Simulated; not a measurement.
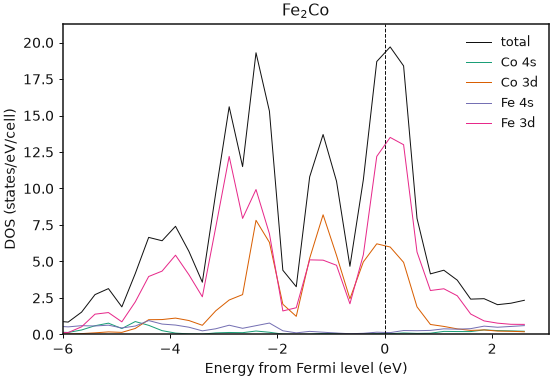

Density of states. Energies are counted from the Fermi level. The partial curves are projected on Löwdin-orthogonalised atomic shells.

The material is Fe$_{2}$Co, space group Fd-3m, 6 atoms in the cell; a = 4.55 Å, b = 4.55 Å, c = 4.55 Å, α = 60.00°, β = 60.00°, γ = 60.00°.

Level of theory: DFT with PBE, PAW plane waves, no spin polarisation, 9×9×9 k mesh, 420 eV cutoff, Fermi-Dirac smearing of 0.1 eV.

**What is the density of states at the Fermi level?**

It is a metal. The density of states at the Fermi level is about 19 per eV and cell (mean within 0.25 eV), or 3.2 per atom.

**What carries the states at the Fermi level?**

By projected weight, the states within 0.3 eV of the Fermi level are Fe 3d (65 %) and Co 3d (30 %).

**Where is the centre of the Co 3d band?**

Over the range shown, the centre of the Co 3d weight lies 1.3 eV below the Fermi level, and about 80 % of the shell is filled.

The run has no spin polarisation, so a magnetic state may lie lower. The structure was built from a prototype or by substitution, so it need not be a known phase.

The run behind this (6 atoms in its input) took 36 s of wall time on one thread (processor not recorded). The program was a development build.
